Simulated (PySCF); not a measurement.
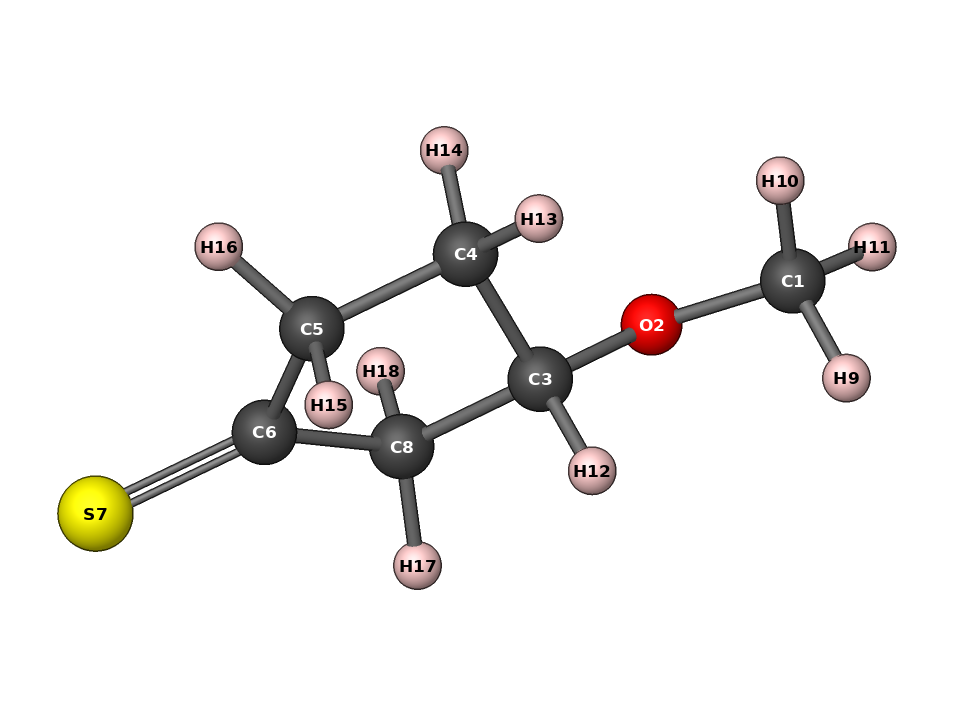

The questions are on Mulliken charges. The computed structure is the end point of a PBE0-D3(BJ)/def2-SVP optimisation. No frequency run is at hand to confirm it as a minimum. Method: PBE0/pcSseg-1 in acetone (IEF-PCM) (PySCF 2.14.0).

> Which atom carries the highest charge (most positive or least negative)?

H15 (0.18 e).

> And the lowest?

O2 (−0.52 e).

List the Mulliken charges.

```csv
atom,value (e)
C1,−0.05
O2,−0.52
C3,0.01
C4,−0.21
C5,−0.11
C6,−0.33
S7,−0.16
C8,−0.04
H9,0.10
H10,0.11
H11,0.13
H12,0.12
H13,0.15
H14,0.13
H15,0.18
H16,0.16
H17,0.17
H18,0.17
```

Mulliken values depend strongly on the basis set and can even reverse the polarity of a bond.

Time and hardware: the PBE0/pcSseg-1 NMR shielding run behind this (18 atoms in its input) took 87 s of wall time on one thread (processor not recorded).
